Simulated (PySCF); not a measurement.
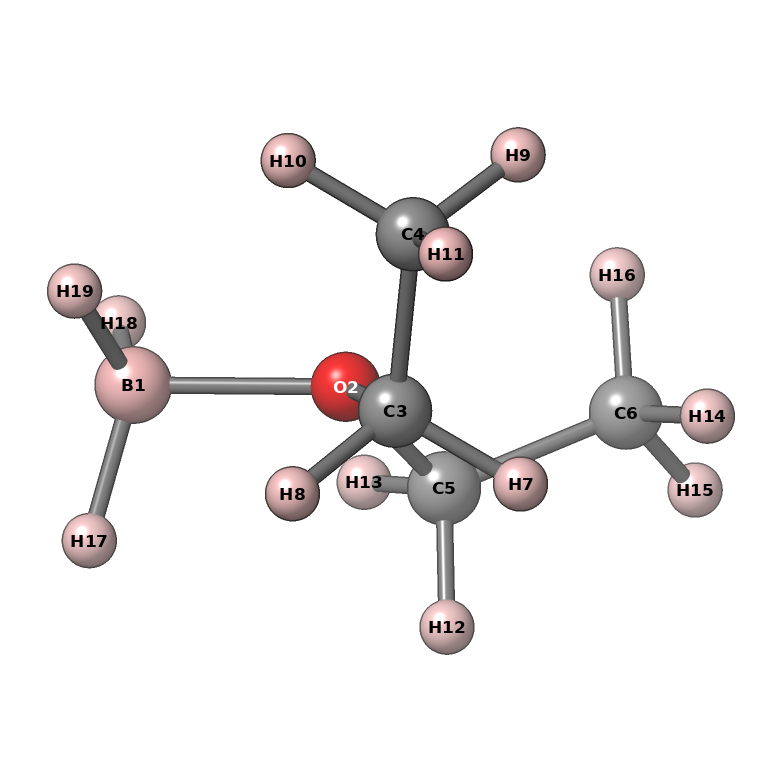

O2 lies behind C3. The molecule seen a little off the C3–O2 bond, C3 in front. Atoms fade into the background with distance from the viewer. Computed geometry: PBE0-D3(BJ)/def2-SVP optimisation. No frequency run is at hand to confirm it as a minimum.

What is the torsion angle C4–C3–O2–C5? The sign is positive where the front bond must turn clockwise to cover the back bond.

133°, anticlinal.

Timing: the PBE0-D3(BJ)/def2-SVP geometry optimisation behind this (19 atoms in its input) took 3 min of wall time on one thread of AMD EPYC, with a peak memory of 0.67 GiB. The host was shared with other jobs, which can slow a run.
